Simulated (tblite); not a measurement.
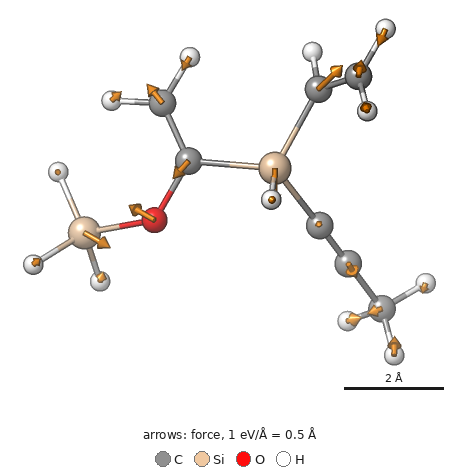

Starting geometry of C7H12OSi2 with the computed forces as orange arrows. A ball-and-stick model, seen at a tilt.

Method: tblite, GFN2-xTB geometry optimisation, gas phase. 

Question: Is this structure relaxed? If not, where do the atoms go?

Answer: It isn't relaxed: the largest force vector, on a C atom, is 1.78 eV/Å. The final displacements have little in common with the starting forces (cosine between the two patterns 0.13). The atom that moves furthest after the best rigid fit is an H atom (1.13 Å). Largest moves by element: H 1.13 Å, O 0.30 Å, C 0.18 Å, Si 0.14 Å. Some distances before and after: O–Si 1.704 → 1.621 Å, C–Si 1.831 → 1.887 Å, C–Si 1.857 → 1.901 Å, H–Si 1.485 → 1.455 Å. Bond angles that change, for instance: O–Si–H 107.5° → 99.1°, H–Si–H 105.3° → 112.9°, C–O–Si 126.4° → 133.9°. Among other motions, groups turn about O–Si by about 65°. After 165 geometry steps the energy has fallen by 48.6 kJ/mol. The run took 1.6 s on 1 thread of Intel(R) Xeon(R) 6975P-C, on a shared host.
